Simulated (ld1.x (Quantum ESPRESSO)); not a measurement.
# I, TM: a sweep of the radius of the d waves

One potential is built and tested. Then the radius of the d waves is changed, to learn what it costs or gains.

Program: ld1.x (Quantum ESPRESSO) 7.5. Reference atom: PW91, fully relativistic, spherical and spin-unpolarised. All values are calculated.

1 further run of the same task is left out (it didn't finish).

**1. The design**

Typed settings, in words:

```
element                        : iodine (I, Z = 53)
type                           : norm-conserving Troullier–Martins (Kleinman–Bylander form)
frozen core                    : [Ar] 3d10
valence charge                 : 25
reference configuration        : 4s2 4p6 4d10 5s2 5p4.75 (charge +0.25)
partial waves                  : 4s (bound): rc 1.10 bohr; 4p (bound): rc 1.35 bohr; 4d (bound): rc 0.64 bohr
occupied shells without a wave : 5p, 5s
local potential                : all-electron potential smoothed inside 0.95 bohr (lloc = -2)
core correction                : a·sin(br)/r model core, default radius (core density twice the valence density)
```

An earlier all-electron run gives the scale for the radii.

All-electron outer shells of the reference configuration (PW91, scalar-relativistic, ld1.x):

| shell | level (eV) | outermost node (bohr) | outermost maximum (bohr) |
| --- | --- | --- | --- |
| 3p | -861.82 | 0.13 | 0.28 |
| 3d | -608.44 | – | 0.23 |
| 4s | -182.87 | 0.37 | 0.68 |
| 4p | -129.86 | 0.37 | 0.72 |
| 4d | -52.58 | 0.35 | 0.78 |
| 5s | -19.59 | 0.88 | 1.70 |
| 5p | -9.11 | 0.96 | 2.02 |

**2. The first potential**

Contents of I.in:

```
 &input
   title='I', zed=53., rel=2, dft='PW91', iswitch=3,
   config='[Kr] 4d10 5s2 5p4.75', rel_dist='average',
   nld=5, rlderiv=1.50, eminld=-15.0, emaxld=5.0, deld=0.04
 /
 &inputp
   pseudotype=2, tm=.true., lloc=-2, rcloc=0.95,
   nlcc=.true.,
   file_pseudopw='I.UPF', file_wfcaegen='ae.wfc', file_wfcncgen='nc.wfc', file_beta='beta', file_chi='chi'
 /
3
4S  1  0   2.00   0.00  1.10  1.10  0.0
4P  2  1   6.00   0.00  1.35  1.35  0.0
4D  3  2  10.00   0.00  0.64  0.64  0.0
 &test
   configts(1)='4s2 4p6 4d10 5s2 5p4.75'
 /
```

Run with:

```bash
$ ld1.x < I.in > I.out
```

What the program wrote to I.out (without the banner and most projector matrices):

```text
     Program LD1 v.7.5
     --------------------------- All-electron run ----------------------------

     I
     dirac relativistic calculation

     atomic number is 53.00
     dft =PW91   lsd =0 sic =0 latt =0  beta=0.20 tr2=1.0E-14
     Exchange-correlation= PW91
                           (   1   4   2   2   0   0   0)
     mesh =1247 r(mesh) =  99.95380 a.u. xmin = -7.00 dx = 0.01250
     1 Ry =  13.60569312 eV, c = 137.03599908

     n l j   nl                  e(Ry)          e(Ha)          e(eV)
     Spin orbit split results
     1 0 0.5 1S 1( 2.00)     -2423.0218     -1211.5109    -32966.8906
     2 0 0.5 2S 1( 2.00)      -374.3825      -187.1912     -5093.7331
     2 1 0.5 2P 1( 2.00)      -351.2908      -175.6454     -4779.5554
     2 1 1.5 2P 1( 4.00)      -329.3254      -164.6627     -4480.7005
     3 0 0.5 3S 1( 2.00)       -75.6944       -37.8472     -1029.8745
     3 1 0.5 3P 1( 2.00)       -66.1463       -33.0731      -899.9658
     3 1 1.5 3P 1( 4.00)       -62.0131       -31.0066      -843.7318
     4 0 0.5 4S 1( 2.00)       -13.4274        -6.7137      -182.6889
     4 1 0.5 4P 1( 2.00)       -10.0955        -5.0477      -137.3562
     4 1 1.5 4P 1( 4.00)        -9.2896        -4.6448      -126.3913
     3 2 1.5 3D 1( 4.00)       -45.1848       -22.5924      -614.7708
     3 2 2.5 3D 1( 6.00)       -44.3157       -22.1579      -602.9461
     4 2 1.5 4D 1( 4.00)        -3.9355        -1.9677       -53.5447
     4 2 2.5 4D 1( 6.00)        -3.8093        -1.9047       -51.8284
     5 0 0.5 5S 1( 2.00)        -1.4383        -0.7192       -19.5693
     5 1 0.5 5P 1( 1.58)        -0.7221        -0.3610        -9.8243
     5 1 1.5 5P 1( 3.17)        -0.6455        -0.3228        -8.7829
     Averaged results
     1 0     1S 1( 2.00)     -2423.0218     -1211.5109    -32966.8906
     2 0     2S 1( 2.00)      -374.3825      -187.1912     -5093.7331
     2 1     2P 1( 6.00)      -336.6472      -168.3236     -4580.3188
     3 0     3S 1( 2.00)       -75.6944       -37.8472     -1029.8745
     3 1     3P 1( 6.00)       -63.3909       -31.6954      -862.4765
     4 0     4S 1( 2.00)       -13.4274        -6.7137      -182.6889
     4 1     4P 1( 6.00)        -9.5582        -4.7791      -130.0463
     3 2     3D 1(10.00)       -44.6634       -22.3317      -607.6760
     4 2     4D 1(10.00)        -3.8598        -1.9299       -52.5149
     5 0     5S 1( 2.00)        -1.4383        -0.7192       -19.5693
     5 1     5P 1( 4.75)        -0.6710        -0.3355        -9.1300

     final scf error:  4.2E-15 reached in  33 iterations

     Etot =  -14239.889587 Ry,   -7119.944794 Ha, -193743.567831 eV

     Ekin =   15094.113693 Ry,    7547.056846 Ha,  205365.878867 eV
     Encl =  -34597.980355 Ry,  -17298.990178 Ha, -470729.503386 eV
     Eh   =    5629.047548 Ry,    2814.523774 Ha,   76587.093508 eV
     Exc  =    -365.070473 Ry,    -182.535236 Ha,   -4967.036820 eV

     normalization and overlap integrals

     s(1S/1S) =  1.000000  <r> =   0.0272  <r2> =    0.0010  r(max) =   0.0175
     s(2S/2S) =  1.000000  <r> =   0.1167  <r2> =    0.0161  r(max) =   0.0995
     s(2P/2P) =  1.000000  <r> =   0.0985  <r2> =    0.0119  r(max) =   0.0765
     s(2P/2P) =  1.000000  <r> =   0.1041  <r2> =    0.0132  r(max) =   0.0804
     s(3S/3S) =  1.000000  <r> =   0.3138  <r2> =    0.1127  r(max) =   0.2843
     s(3P/3P) =  1.000000  <r> =   0.3040  <r2> =    0.1074  r(max) =   0.2738
     s(3P/3P) =  1.000000  <r> =   0.3156  <r2> =    0.1155  r(max) =   0.2843
     s(4S/4S) =  1.000000  <r> =   0.7399  <r2> =    0.6187  r(max) =   0.6820
     s(4P/4P) =  1.000000  <r> =   0.7727  <r2> =    0.6806  r(max) =   0.6992
     s(4P/4P) =  1.000000  <r> =   0.8009  <r2> =    0.7312  r(max) =   0.7259
     s(3D/3D) =  1.000000  <r> =   0.2865  <r2> =    0.0972  r(max) =   0.2299
     s(3D/3D) =  1.000000  <r> =   0.2901  <r2> =    0.0996  r(max) =   0.2327
     s(4D/4D) =  1.000000  <r> =   0.9146  <r2> =    0.9801  r(max) =   0.7728
     s(4D/4D) =  1.000000  <r> =   0.9261  <r2> =    1.0051  r(max) =   0.7825
     s(5S/5S) =  1.000000  <r> =   1.9539  <r2> =    4.3247  r(max) =   1.6984
     s(5P/5P) =  1.000000  <r> =   2.3531  <r2> =    6.3766  r(max) =   1.9488
     s(5P/5P) =  1.000000  <r> =   2.4696  <r2> =    7.0334  r(max) =   2.0487

     ------------------------ End of All-electron run ------------------------

     --------------------- Generating NC pseudopotential ---------------------

      Generating local potential from pseudized AE potential:
      Matching radius rcloc =   0.9500
      Enforcing V''(0)=0 (lloc=-2)

      Local pseudo, rcloc= 0.956 Estimated cut-off energy=    34.32 Ry

      Computing core charge for nlcc:

       r > 0.49 : true rho core
       r < 0.49 : rho core = a sin(br)/r    a=  72.12  b=   5.51

      Integrated core pseudo-charge :  14.77

     Fully relativistic calculation: |psi|^2

     Wfc 4S LC norm =  0.99930986 SC norm =  0.00068975 missing  0.00000039

     Wfc 4P LC norm =  0.99937239 SC norm =  0.00062728 missing  0.00000033

     Wfc 4P LC norm =  0.99940796 SC norm =  0.00059079 missing  0.00000125

     Wfc 4D LC norm =  0.99955071 SC norm =  0.00044899 missing  0.00000029

     Wfc 4D LC norm =  0.99956014 SC norm =  0.00043439 missing  0.00000547

      Wfc   4S  rcut= 1.110  Using Troullier-Martins method

      Wfc   4P  rcut= 1.356  Using Troullier-Martins method

      Wfc   4P  rcut= 1.356  Using Troullier-Martins method

      Wfc   4D  rcut= 0.641  Using Troullier-Martins method

      Wfc   4D  rcut= 0.641  Using Troullier-Martins method

     ------------------- End of pseudopotential generation -------------------

     [... the all-electron block is printed once more ...]


     Computing logarithmic derivative in   1.50829

       Warning: n=2, l=1 expected 0 nodes, found 1
       Setting wfc to zero for this iteration
       (This warning will only be printed once per wavefunction)

     Computing logarithmic derivative in   1.50829
     Computing the partial wave expansion
     R is outside the sphere for l=    0 j= 0.50
     R is outside the sphere for l=    1 j= 0.50
     R is outside the sphere for l=    1 j= 1.50
     R is outside the sphere for l=    2 j= 1.50
     R is outside the sphere for l=    2 j= 2.50

     ---------------------- Testing the pseudopotential ----------------------

     I
     dirac relativistic calculation

     atomic number is 53.00   valence charge is 25.00
     dft =PW91   lsd =0 sic =0 latt =0  beta=0.20 tr2=1.0E-14
     mesh =1247 r(mesh) =  99.95380 xmin = -7.00 dx = 0.01250

     n l  j  nl             e AE (Ry)       e PS (Ry)    De AE-PS (Ry)
     1 0 0.5 4S   1( 2.00)      -13.42739      -13.42739        0.00000
     2 1 0.5 4P   1( 2.00)      -10.09550      -10.09549       -0.00001
     2 1 1.5 4P   1( 4.00)       -9.28959       -9.28959        0.00000
     3 2 1.5 4D   1( 4.00)       -3.93546       -3.93284       -0.00262
     3 2 2.5 4D   1( 6.00)       -3.80931       -3.80909       -0.00023
     2 0 0.5 5S   1( 2.00)       -1.43831       -1.50689        0.06858  !
     3 1 0.5 5P   1( 1.58)       -0.72207       -0.73317        0.01110  !
     3 1 1.5 5P   1( 3.17)       -0.64553       -0.66733        0.02180  !

     eps = 5.6E-15  iter = 15

     Etot =  -14239.889587 Ry,   -7119.944794 Ha, -193743.567831 eV
     Etotps =  -637.240052 Ry,    -318.620026 Ha,   -8670.092594 eV

     Ekin =     226.640085 Ry,     113.320042 Ha,    3083.595440 eV
     Encl =   -1253.899305 Ry,    -626.949653 Ha,  -17060.169157 eV
     Ehrt =     483.947224 Ry,     241.973612 Ha,    6584.437423 eV
     Ecxc =     -87.704227 Ry,     -43.852113 Ha,   -1193.276795 eV
     (Ecc =     -34.878158 Ry,     -17.439079 Ha,    -474.541516 eV)
     Epseu=      -6.223829 Ry,      -3.111914 Ha,     -84.679505 eV

     ---------------------- End of pseudopotential test ----------------------
```

It took 2 s on 1 thread, shared host. (Generation and the later configuration tests together.)

**3. Testing the new file in other configurations**

Contents of I.test.in:

```
 &input
   title='I', zed=53., rel=2, dft='PW91', iswitch=2,
   config='[Kr] 4d10 5s2 5p4.75', rel_dist='average'
 /
 &test
   file_pseudo='I.UPF', nconf=8,
   configts(1)='4s2 4p6 4d10 5s2 5p4.75',
   configts(2)='4s2 4p6 4d10 5s2 5p5',
   configts(3)='4s2 4p6 4d10 5s2 5p4',
   configts(4)='4s2 4p6 4d10 5s2 5p3',
   configts(5)='4s2 4p6 4d10 5s2 5p4.5',
   configts(6)='4s2 4p6 4d9 5s2 5p5',
   configts(7)='4s2 4p6 4d10 5s2 5p5.3',
   configts(8)='4s1 4p6 4d10 5s2 5p5'
 /
```

Run with:

```bash
$ ld1.x < I.test.in > I.test.out
```

I.test.out, the pseudopotential blocks, each with the warnings that came before it:

```text
     Warning: n=2, l=1 expected 0 nodes, found 1
     ---------------------- Testing the pseudopotential ----------------------

     I
     dirac relativistic calculation

     atomic number is 53.00   valence charge is 25.00
     dft =PW91   lsd =0 sic =0 latt =0  beta=0.20 tr2=1.0E-14
     mesh =1247 r(mesh) =  99.95380 xmin = -7.00 dx = 0.01250

     n l  j  nl             e AE (Ry)       e PS (Ry)    De AE-PS (Ry)
     1 0 0.5 4S   1( 2.00)      -13.42739      -13.42739        0.00000
     2 1 0.5 4P   1( 2.00)      -10.09550      -10.09549       -0.00001
     2 1 1.5 4P   1( 4.00)       -9.28959       -9.28959        0.00000
     3 2 1.5 4D   1( 4.00)       -3.93546       -3.93284       -0.00262
     3 2 2.5 4D   1( 6.00)       -3.80931       -3.80909       -0.00023
     2 0 0.5 5S   1( 2.00)       -1.43831       -1.50689        0.06858  !
     3 1 0.5 5P   1( 1.58)       -0.72207       -0.73317        0.01110  !
     3 1 1.5 5P   1( 3.17)       -0.64553       -0.66733        0.02180  !

     eps = 9.5E-15  iter = 15

     Etot =  -14239.889587 Ry,   -7119.944794 Ha, -193743.567831 eV
     Etotps =  -637.240053 Ry,    -318.620026 Ha,   -8670.092604 eV

     Ekin =     226.640084 Ry,     113.320042 Ha,    3083.595427 eV
     Encl =   -1253.899305 Ry,    -626.949653 Ha,  -17060.169157 eV
     Ehrt =     483.947225 Ry,     241.973612 Ha,    6584.437425 eV
     Ecxc =     -87.704227 Ry,     -43.852113 Ha,   -1193.276795 eV
     (Ecc =     -34.878158 Ry,     -17.439079 Ha,    -474.541516 eV)
     Epseu=      -6.223829 Ry,      -3.111914 Ha,     -84.679504 eV

     ---------------------- End of pseudopotential test ----------------------

     ---------------------- Testing the pseudopotential ----------------------

     I
     [...]
     n l  j  nl             e AE (Ry)       e PS (Ry)    De AE-PS (Ry)
     1 0 0.5 4S   1( 2.00)      -13.26140      -13.25655       -0.00485
     2 1 0.5 4P   1( 2.00)       -9.92955       -9.92471       -0.00484
     2 1 1.5 4P   1( 4.00)       -9.12368       -9.11887       -0.00482
     3 2 1.5 4D   1( 4.00)       -3.76987       -3.76253       -0.00734  !
     3 2 2.5 4D   1( 6.00)       -3.64376       -3.63882       -0.00494
     2 0 0.5 5S   1( 2.00)       -1.28318       -1.34623        0.06305  !
     3 1 0.5 5P   1( 1.67)       -0.57544       -0.58132        0.00589  !
     3 1 1.5 5P   1( 3.33)       -0.50146       -0.51754        0.01607  !

     eps = 7.3E-15  iter = 16

     Etot =  -14240.039122 Ry,   -7120.019561 Ha, -193745.602350 eV
     Etotps =  -637.393447 Ry,    -318.696723 Ha,   -8672.179638 eV
     dEtot_ae =      -0.149534 Ry
     dEtot_ps =      -0.153394 Ry,   Delta E=       0.003860 Ry

     [...]
     ---------------------- End of pseudopotential test ----------------------

     ---------------------- Testing the pseudopotential ----------------------

     I
     [...]
     n l  j  nl             e AE (Ry)       e PS (Ry)    De AE-PS (Ry)
     1 0 0.5 4S   1( 2.00)      -13.96545      -13.98036        0.01490  !
     2 1 0.5 4P   1( 2.00)      -10.63333      -10.64812        0.01479  !
     2 1 1.5 4P   1( 4.00)       -9.82721       -9.84194        0.01472  !
     3 2 1.5 4D   1( 4.00)       -4.47157       -4.48331        0.01174  !
     3 2 2.5 4D   1( 6.00)       -4.34526       -4.35937        0.01412  !
     2 0 0.5 5S   1( 2.00)       -1.93382       -2.02053        0.08672  !
     3 1 0.5 5P   1( 1.33)       -1.19061       -1.21878        0.02817  !
     3 1 1.5 5P   1( 2.67)       -1.10615       -1.14672        0.04057  !

     eps = 4.5E-15  iter = 17

     Etot =  -14239.215074 Ry,   -7119.607537 Ha, -193734.390611 eV
     Etotps =  -636.545176 Ry,    -318.272588 Ha,   -8660.638327 eV
     dEtot_ae =       0.674513 Ry
     dEtot_ps =       0.694877 Ry,   Delta E=      -0.020363 Ry

     [...]
     ---------------------- End of pseudopotential test ----------------------

     ---------------------- Testing the pseudopotential ----------------------

     I
     [...]
     n l  j  nl             e AE (Ry)       e PS (Ry)    De AE-PS (Ry)
     1 0 0.5 4S   1( 2.00)      -14.76281      -14.79797        0.03515  !
     2 1 0.5 4P   1( 2.00)      -11.43010      -11.46491        0.03480  !
     2 1 1.5 4P   1( 4.00)      -10.62348      -10.65806        0.03458  !
     3 2 1.5 4D   1( 4.00)       -5.26434       -5.29534        0.03100  !
     3 2 2.5 4D   1( 6.00)       -5.13766       -5.17101        0.03335  !
     2 0 0.5 5S   1( 2.00)       -2.65183       -2.76624        0.11442  !
     3 1 0.5 5P   1( 1.00)       -1.87052       -1.92479        0.05426  !
     3 1 1.5 5P   1( 2.00)       -1.77501       -1.84434        0.06933  !

     eps = 8.5E-15  iter = 17

     Etot =  -14237.749184 Ry,   -7118.874592 Ha, -193714.446154 eV
     Etotps =  -635.029269 Ry,    -317.514635 Ha,   -8640.013359 eV
     dEtot_ae =       2.140404 Ry
     dEtot_ps =       2.210784 Ry,   Delta E=      -0.070380 Ry

     [...]
     ---------------------- End of pseudopotential test ----------------------

     ---------------------- Testing the pseudopotential ----------------------

     I
     [...]
     n l  j  nl             e AE (Ry)       e PS (Ry)    De AE-PS (Ry)
     1 0 0.5 4S   1( 2.00)      -13.60037      -13.60530        0.00493
     2 1 0.5 4P   1( 2.00)      -10.26842      -10.27331        0.00489
     2 1 1.5 4P   1( 4.00)       -9.46246       -9.46733        0.00488
     3 2 1.5 4D   1( 4.00)       -4.10792       -4.11006        0.00214
     3 2 2.5 4D   1( 6.00)       -3.98173       -3.98626        0.00453
     2 0 0.5 5S   1( 2.00)       -1.59876       -1.67314        0.07438  !
     3 1 0.5 5P   1( 1.50)       -0.87374       -0.89030        0.01655  !
     3 1 1.5 5P   1( 3.00)       -0.79460       -0.82239        0.02779  !

     eps = 4.6E-15  iter = 15

     Etot =  -14239.703186 Ry,   -7119.851593 Ha, -193741.031716 eV
     Etotps =  -637.048369 Ry,    -318.524185 Ha,   -8667.484620 eV
     dEtot_ae =       0.186401 Ry
     dEtot_ps =       0.191683 Ry,   Delta E=      -0.005282 Ry

     [...]
     ---------------------- End of pseudopotential test ----------------------

     ---------------------- Testing the pseudopotential ----------------------

     I
     [...]
     n l  j  nl             e AE (Ry)       e PS (Ry)    De AE-PS (Ry)
     1 0 0.5 4S   1( 2.00)      -14.54801      -14.53460       -0.01342  !
     2 1 0.5 4P   1( 2.00)      -11.19943      -11.18859       -0.01084  !
     2 1 1.5 4P   1( 4.00)      -10.37974      -10.37055       -0.00918  !
     3 2 1.5 4D   1( 3.60)       -4.97219       -4.95995       -0.01224  !
     3 2 2.5 4D   1( 5.40)       -4.84069       -4.83125       -0.00943  !
     2 0 0.5 5S   1( 2.00)       -2.09215       -2.18008        0.08793  !
     3 1 0.5 5P   1( 1.67)       -1.30327       -1.32285        0.01958  !
     3 1 1.5 5P   1( 3.33)       -1.20784       -1.24361        0.03577  !

     eps = 8.0E-15  iter = 18

     Etot =  -14235.757661 Ry,   -7117.878831 Ha, -193687.350111 eV
     Etotps =  -633.119351 Ry,    -316.559675 Ha,   -8614.027595 eV
     dEtot_ae =       4.131926 Ry
     dEtot_ps =       4.120702 Ry,   Delta E=       0.011224 Ry

     [...]
     ---------------------- End of pseudopotential test ----------------------

     ---------------------- Testing the pseudopotential ----------------------

     I
     [...]
     n l  j  nl             e AE (Ry)       e PS (Ry)    De AE-PS (Ry)
     1 0 0.5 4S   1( 2.00)      -13.07234      -13.06181       -0.01053  !
     2 1 0.5 4P   1( 2.00)       -9.74052       -9.73001       -0.01051  !
     2 1 1.5 4P   1( 4.00)       -8.93468       -8.92422       -0.01046  !
     3 2 1.5 4D   1( 4.00)       -3.58114       -3.56825       -0.01289  !
     3 2 2.5 4D   1( 6.00)       -3.45506       -3.44458       -0.01047  !
     2 0 0.5 5S   1( 2.00)       -1.10490       -1.16169        0.05680  !
     3 1 0.5 5P   1( 1.77)       -0.40689       -0.40689       -0.00000
     3 1 1.5 5P   1( 3.53)       -0.33594       -0.34554        0.00960  !

     eps = 3.0E-15  iter = 19

     Etot =  -14240.171770 Ry,   -7120.085885 Ha, -193747.407117 eV
     Etotps =  -637.528940 Ry,    -318.764470 Ha,   -8674.023113 eV
     dEtot_ae =      -0.282182 Ry
     dEtot_ps =      -0.288887 Ry,   Delta E=       0.006705 Ry

     [...]
     ---------------------- End of pseudopotential test ----------------------

     ---------------------- Testing the pseudopotential ----------------------

     I
     [...]
     n l  j  nl             e AE (Ry)       e PS (Ry)    De AE-PS (Ry)
     1 0 0.5 4S   1( 1.00)      -14.66737      -14.66040       -0.00697  !
     2 1 0.5 4P   1( 2.00)      -11.31227      -11.30400       -0.00827  !
     2 1 1.5 4P   1( 4.00)      -10.48626      -10.47827       -0.00800  !
     3 2 1.5 4D   1( 4.00)       -5.06071       -5.04467       -0.01603  !
     3 2 2.5 4D   1( 6.00)       -4.92730       -4.91398       -0.01332  !
     2 0 0.5 5S   1( 2.00)       -2.10058       -2.19373        0.09315  !
     3 1 0.5 5P   1( 1.67)       -1.30752       -1.32735        0.01983  !
     3 1 1.5 5P   1( 3.33)       -1.21125       -1.24818        0.03693  !

     eps = 3.1E-15  iter = 18

     Etot =  -14226.086799 Ry,   -7113.043400 Ha, -193555.771333 eV
     Etotps =  -623.446263 Ry,    -311.723132 Ha,   -8482.418533 eV
     dEtot_ae =      13.802788 Ry
     dEtot_ps =      13.793790 Ry,   Delta E=       0.008998 Ry

     [...]
     ---------------------- End of pseudopotential test ----------------------
```

The tests as a table, with energies relative to 4s2 4p6 4d10 5s2 5p4.75.

```tsv
valence configuration	charge	ΔE all-electron (eV)	error AE − PS (meV)
4s2 4p6 4d10 5s2 5p5	0	-2.035	+53
4s2 4p6 4d10 5s2 5p4	+1	9.177	-277
4s2 4p6 4d10 5s2 5p3	+2	29.122	-958
4s2 4p6 4d10 5s2 5p4.5	+0.5	2.536	-72
4s2 4p6 4d9 5s2 5p5	+1	56.218	+153
4s2 4p6 4d10 5s2 5p5.3	-0.3	-3.839	+91
4s1 4p6 4d10 5s2 5p5	+1	187.796	+122
```

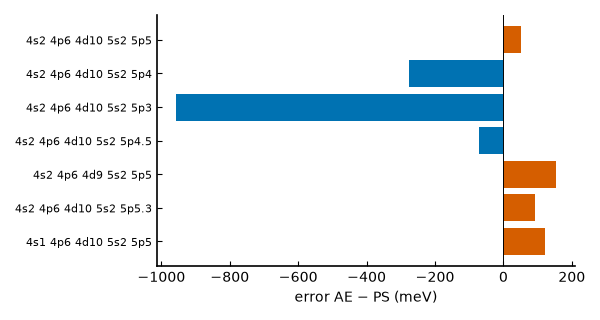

Error of the potential in each test configuration.

**4. Logarithmic derivatives**

Taken from the files of the generation run. The phase is arctan(r·u′/u) with u = r·R, unwrapped, with energies in Ry. A pole is an energy at which the radial function vanishes at the test radius. The pseudo phase is shifted by a multiple of π to meet the all-electron one at the reference energy. Levels narrower than the energy grid can be missing from the poles. The last column is the largest difference on the grid between −1 and +1 Ry.

| channel | radius (bohr) | reference (Ry) | poles AE | poles PS | window around the reference with phases within 0.05 rad (Ry) | largest difference near zero (rad) |
| --- | --- | --- | --- | --- | --- | --- |
| s | 1.51 | -13.43 | -13.13 | -13.13 | below -2.4 | 0.257 |
| p1/2 | 1.51 | -10.10 | -9.66 | -9.65 | below 0.6 | 0.062 |
| p3/2 | 1.51 | -9.29 | -8.74 | -8.74 | below 0.1 | 0.092 |
| d3/2 | 1.51 | -3.94 | -2.85 | -2.85 | the whole range | 0.001 |
| d5/2 | 1.51 | -3.81 | -2.68 | -2.68 | the whole range | 0.001 |

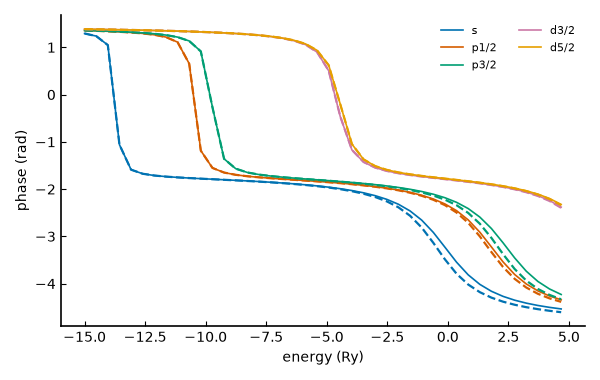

All-electron (solid) and pseudo (dashed) phases against energy.

**5. Cutoff and ghost test in a Bessel basis**

A separate test, outside the generator: the pseudo-atom's Hamiltonian at the reference potential is diagonalised in spherical Bessel functions j_l(qr) that vanish at 20 bohr, with q² up to the cutoff.

Even at 400 Ry an occupied level stays 10 mRy from its reference, so no cutoffs are read. The ghost test is not conclusive.

(Continued in part 2 of 2.)
